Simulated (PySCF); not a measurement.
System: C5H8F2OSi (SMILES O=C(F)[C@]1(F)C[C@H]([SiH3])C1).

Input file:

```
{"job": {"kind": "nmr", "xc": "PBE0", "basis": "pcSseg-1"}, "charge": 0, "multiplicity": 1}
O     -3.268929     1.059349    -0.067963
C     -2.109196     0.865940    -0.067282
F     -1.247740     1.918801    -0.237570
C     -1.330402    -0.402262     0.094908
F     -2.235632    -1.425966     0.267916
C     -0.216968    -0.388668     1.160256
C      0.838527    -0.662004     0.070221
Si     2.177139     0.676302    -0.157360
C     -0.278464    -0.698742    -0.991807
H     -0.352064    -1.188514     1.885322
H     -0.119816     0.558757     1.686432
H      1.301265    -1.641260     0.197741
H      3.037911     0.633522     1.025047
H      1.533877     1.979246    -0.288615
H      2.929094     0.336571    -1.365251
H     -0.447614    -1.669593    -1.453211
H     -0.217986     0.060549    -1.768693
```

Launched as:

```sh
OMP_NUM_THREADS=1 python probes_run.py task.json out
```

Geometry: GFN2-xTB.

These are results of PBE0/pcSseg-1, SCF density, gas phase, non-relativistic in PySCF 2.14.0, not measurements.

Q: Predict the electron density and electron localisation function between the atoms.

A: C–O (1.18 Å): the density is about 3.6 e/Å³ at the midpoint; the ELF peaks at about 0.85 between the atoms; a multiple bond.
C–F (1.37 Å): ρ at the midpoint is about 2.1 e/Å³, with its minimum of 1.7 e/Å³ about 0.5 Å from C; the ELF peaks at about 0.80 between the atoms, as expected for a shared but strongly polarised pair.
C–C (1.50 Å): ρ at the midpoint is about 1.8 e/Å³; the ELF peaks at about 1 between the atoms: localised, covalent bonding.
C–Si (1.91 Å): ρ is about 0.91 e/Å³ halfway; the ELF peaks at about 0.95 between the atoms (a shared electron pair).

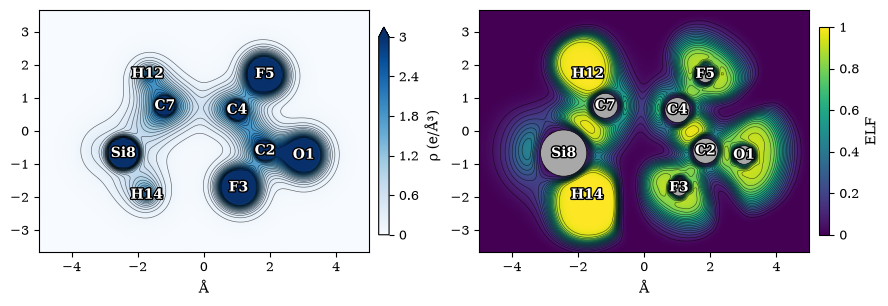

Computed electron density and electron localisation function on the plane of atoms C2, C4 and F5, in this order. Grey discs cover the atomic cores in the ELF map. 

Timing: the PBE0/pcSseg-1 NMR shielding run behind this (17 atoms in its input) took 2.1 min on one thread (processor not recorded).
